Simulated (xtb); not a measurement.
**GFN2-xTB run of C4H10N+ (SMILES C[NH+]1CCC1)**

What is the energy change on altering one bond length of C4H10N+ at GFN2-xTB? 

Program for the calculation: xtb 6.7.1.

1 further run of the same task is left out (set aside as unsound or not needed).

## 1. The system as given

The species is C4H10N+ (15 atoms), meant as a singlet with charge +1. SMILES: `C[NH+]1CCC1`. Geometry: relaxed at GFN2-xTB.

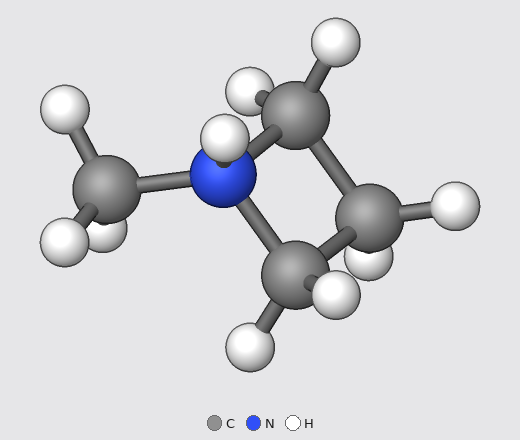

The structure, seen from a chosen angle (carbon grey, nitrogen blue, hydrogen white).

## 2. Energy and forces at GFN2-xTB

The input, start.xyz:

```xyz
15
C4H10N
C     -0.80145000     1.52984000     0.04401000
N     -0.43190000     0.18237000     0.48622000
C      1.03434000    -0.09810000     0.59518000
C      0.93020000    -1.19738000    -0.46727000
C     -0.57387000    -0.90913000    -0.52897000
H     -0.52565000     2.26173000     0.80214000
H     -0.28152000     1.76702000    -0.88289000
H     -1.87547000     1.58694000    -0.12748000
H     -0.93699000    -0.01740000     1.35255000
H      1.32593000    -0.43522000     1.58833000
H      1.63548000     0.76641000     0.31952000
H      1.19063000    -2.19305000    -0.12246000
H      1.46961000    -0.99290000    -1.38738000
H     -0.94152000    -0.53284000    -1.48180000
H     -1.21782000    -1.71830000    -0.18970000
```

The run is started by

```sh
$ xtb start.xyz --grad --json --chrg 1 --gfn 2 | tee run.log
```

What it wrote:

```text
* xtb version 6.7.1
   ID    Z sym.   atoms
    1    6 C      1, 3-5
    2    7 N      2
    3    1 H      6-15

           -------------------------------------------------
          |                Calculation Setup                |
           -------------------------------------------------

          program call               : xtb start.xyz --grad --json --chrg 1 --gfn 2
          coordinate file            : start.xyz
          omp threads                :                     1

           -------------------------------------------------
          |                 G F N 2 - x T B                 |
           -------------------------------------------------

      * Hamiltonian:
        H0-scaling (s, p, d)           1.850000    2.230000    2.230000
        zeta-weighting                 0.500000
      * Dispersion:
        s8                             2.700000
        a1                             0.520000
        a2                             5.000000
        s9                             5.000000
      * Repulsion:
        kExp                           1.500000    1.000000
        rExp                           1.000000
      * Coulomb:
        alpha                          2.000000
        third order                    shell-resolved
        anisotropic                    true
        a3                             3.000000
        a5                             4.000000
        cn-shift                       1.200000
        cn-exp                         4.000000
        max-rad                        5.000000

          ...................................................
          :                      SETUP                      :
          :.................................................:
          :  # basis functions                  30          :
          :  # atomic orbitals                  30          :
          :  # shells                           20          :
          :  # electrons                        30          :
          :  max. iterations                   250          :
          :  Hamiltonian                  GFN2-xTB          :
          :  restarted?                      false          :
          :  GBSA solvation                  false          :
          :  PC potential                    false          :
          :  electronic temp.          300.0000000     K    :
          :  accuracy                    1.0000000          :
          :  -> integral cutoff          0.2500000E+02      :
          :  -> integral neglect         0.1000000E-07      :
          :  -> SCF convergence          0.1000000E-05 Eh   :
          :  -> wf. convergence          0.1000000E-03 e    :
          :  Broyden damping             0.4000000          :
          :  net charge                          1          :
          :  unpaired electrons                  0          :
          ...................................................

 iter      E             dE          RMSdq      gap      omega  full diag
   1    -16.2847772 -0.162848E+02  0.319E+00   10.63       0.0  T
   2    -16.3693422 -0.845650E-01  0.229E+00    9.43       1.0  T
   3    -16.3705213 -0.117911E-02  0.145E+00    9.43       1.0  T
   4    -16.3708324 -0.311044E-03  0.132E-01    9.36       1.0  T
   5    -16.3708511 -0.187506E-04  0.635E-02    9.39       1.0  T
   6    -16.3708536 -0.250833E-05  0.189E-02    9.39       1.4  T
   7    -16.3708545 -0.805387E-06  0.533E-03    9.39       4.8  T
   8    -16.3708545 -0.401462E-07  0.126E-03    9.39      20.5  T
   9    -16.3708545 -0.247979E-08  0.331E-04    9.39      78.0  T
  10    -16.3708545 -0.902212E-10  0.527E-05    9.39     489.9  T

   *** convergence criteria satisfied after 10 iterations ***

         #    Occupation            Energy/Eh            Energy/eV
      -------------------------------------------------------------
         1        2.0000           -0.8953435             -24.3635
       ...           ...                  ...                  ...
         9        2.0000           -0.6956170             -18.9287
        10        2.0000           -0.6834050             -18.5964
        11        2.0000           -0.6765327             -18.4094
        12        2.0000           -0.6636463             -18.0587
        13        2.0000           -0.6461073             -17.5815
        14        2.0000           -0.6440818             -17.5264
        15        2.0000           -0.6183061             -16.8250 (HOMO)
        16                         -0.2731048              -7.4316 (LUMO)
        17                         -0.2242342              -6.1017
        18                         -0.1617124              -4.4004
        19                         -0.1455251              -3.9599
        20                         -0.1446596              -3.9364
       ...                                ...                  ...
        30                          0.1709515               4.6518
      -------------------------------------------------------------
                  HL-Gap            0.3452013 Eh            9.3934 eV
             Fermi-level           -0.4457055 Eh          -12.1283 eV

 SCC (total)                   0 d,  0 h,  0 min,  0.006 sec
 SCC setup                      ...        0 min,  0.000 sec (  1.463%)
 Dispersion                     ...        0 min,  0.000 sec (  1.180%)
 classical contributions        ...        0 min,  0.000 sec (  0.393%)
 integral evaluation            ...        0 min,  0.001 sec ( 14.624%)
 iterations                     ...        0 min,  0.003 sec ( 45.822%)
 molecular gradient             ...        0 min,  0.002 sec ( 34.652%)
 printout                       ...        0 min,  0.000 sec (  1.686%)

         :::::::::::::::::::::::::::::::::::::::::::::::::::::
         ::                     SUMMARY                     ::
         :::::::::::::::::::::::::::::::::::::::::::::::::::::
         :: total energy             -16.147473531006 Eh    ::
         :: gradient norm              0.000802177971 Eh/a0 ::
         :: HOMO-LUMO gap              9.393404578569 eV    ::
         ::.................................................::
         :: SCC energy               -16.370844294198 Eh    ::
         :: -> isotropic ES            0.095173249633 Eh    ::
         :: -> anisotropic ES         -0.009474277383 Eh    ::
         :: -> anisotropic XC          0.013283103513 Eh    ::
         :: -> dispersion             -0.006644715978 Eh    ::
         :: repulsion energy           0.223370763192 Eh    ::
         :: add. restraining           0.000000000000 Eh    ::
         :: total charge               1.000000000000 e     ::
         :::::::::::::::::::::::::::::::::::::::::::::::::::::

           -------------------------------------------------
          |                Property Printout                |
           -------------------------------------------------

    * Orbital Energies and Occupations

         #    Occupation            Energy/Eh            Energy/eV
      -------------------------------------------------------------
         1        2.0000           -0.8953435             -24.3635
       ...           ...                  ...                  ...
         3        2.0000           -0.8312573             -22.6197
         4        2.0000           -0.8158192             -22.1996
         5        2.0000           -0.7752570             -21.0958
         6        2.0000           -0.7504110             -20.4197
         7        2.0000           -0.7454272             -20.2841
         8        2.0000           -0.7409935             -20.1635
         9        2.0000           -0.6956170             -18.9287
        10        2.0000           -0.6834050             -18.5964
        11        2.0000           -0.6765327             -18.4094
        12        2.0000           -0.6636463             -18.0587
        13        2.0000           -0.6461073             -17.5815
        14        2.0000           -0.6440818             -17.5264
        15        2.0000           -0.6183061             -16.8250 (HOMO)
        16                         -0.2731048              -7.4316 (LUMO)
        17                         -0.2242342              -6.1017
        18                         -0.1617124              -4.4004
        19                         -0.1455251              -3.9599
        20                         -0.1446596              -3.9364
        21                         -0.0667426              -1.8162
        22                         -0.0270299              -0.7355
        23                         -0.0188081              -0.5118
        24                         -0.0018142              -0.0494
        25                          0.0013627               0.0371
        26                          0.0284388               0.7739
       ...                                ...                  ...
        30                          0.1709515               4.6518
      -------------------------------------------------------------
                  HL-Gap            0.3452013 Eh            9.3934 eV
             Fermi-level           -0.4457055 Eh          -12.1283 eV

     #   Z          covCN         q      C6AA      α(0)
     1   6 C        3.687    -0.096    22.540     6.796
     2   7 N        3.685     0.051    20.346     6.699
     3   6 C        3.983    -0.029    21.016     6.513
     4   6 C        3.910    -0.076    21.896     6.651
     5   6 C        3.983    -0.029    21.017     6.513
     6   1 H        0.925     0.108     1.716     2.049
     7   1 H        0.925     0.112     1.681     2.028
     8   1 H        0.925     0.108     1.717     2.049
     9   1 H        0.859     0.226     0.982     1.552
    10   1 H        0.925     0.103     1.755     2.071
    11   1 H        0.925     0.111     1.691     2.034
    12   1 H        0.925     0.099     1.796     2.096
    13   1 H        0.925     0.099     1.792     2.093
    14   1 H        0.925     0.111     1.691     2.034
    15   1 H        0.925     0.103     1.754     2.071

 Mol. C6AA /au·bohr⁶  :       1287.969417
 Mol. C8AA /au·bohr⁸  :      27424.989564
 Mol. α(0) /au        :         53.249798

Wiberg/Mayer (AO) data.
largest (>0.10) Wiberg bond orders for each atom

 ---------------------------------------------------------------------------
     #   Z sym  total        # sym  WBO       # sym  WBO       # sym  WBO
 ---------------------------------------------------------------------------
     1   6 C    3.917 --     7 H    0.974     8 H    0.972     6 H    0.972
                             2 N    0.968
     2   7 N    3.770 --     1 C    0.968     3 C    0.934     5 C    0.934
                             9 H    0.923
     3   6 C    3.912 --     4 C    1.004    10 H    0.973    11 H    0.969
                             2 N    0.934
     4   6 C    3.972 --     3 C    1.004     5 C    1.004    12 H    0.974
                            13 H    0.974
     5   6 C    3.911 --     4 C    1.004    15 H    0.973    14 H    0.969
                             2 N    0.934
     6   1 H    0.988 --     1 C    0.972
     7   1 H    0.988 --     1 C    0.974
     8   1 H    0.988 --     1 C    0.972
     9   1 H    0.949 --     2 N    0.923
    10   1 H    0.989 --     3 C    0.973
    11   1 H    0.988 --     3 C    0.969
    12   1 H    0.990 --     4 C    0.974
    13   1 H    0.990 --     4 C    0.974
    14   1 H    0.988 --     5 C    0.969
    15   1 H    0.989 --     5 C    0.973
 ---------------------------------------------------------------------------

Topologies differ in total number of bonds
Writing topology from bond orders to xtbtopo.mol

molecular dipole:
                 x           y           z       tot (Debye)
 q only:       -0.341       0.150       0.379
   full:       -0.526       0.200       0.607       2.104
molecular quadrupole (traceless):
                xx          xy          yy          xz          yz          zz
 q only:        0.022      -1.958       1.458      -0.228       0.947      -1.480
  q+dip:       -0.543      -0.696       0.323      -1.097      -0.424       0.220
   full:       -0.260      -1.153       0.589      -0.877       0.186      -0.330

           -------------------------------------------------
          | TOTAL ENERGY              -16.147473531006 Eh   |
          | GRADIENT NORM               0.000802177971 Eh/α |
          | HOMO-LUMO GAP               9.393404578569 eV   |
           -------------------------------------------------

------------------------------------------------------------------------
------------------------------------------------------------------------
 total:
 * wall-time:     0 d,  0 h,  0 min,  0.016 sec
 *  cpu-time:     0 d,  0 h,  0 min,  0.016 sec
 * ratio c/w:     1.000 speedup
 SCF:
 * wall-time:     0 d,  0 h,  0 min,  0.006 sec
 *  cpu-time:     0 d,  0 h,  0 min,  0.006 sec
 * ratio c/w:     1.000 speedup
```

Standard error:

```text
normal termination of xtb
```

Wall time 0.043 s (1 thread of Intel Xeon Platinum 8559C (Emerald Rapids), shared host).

(Continued in part 2 of 2.)
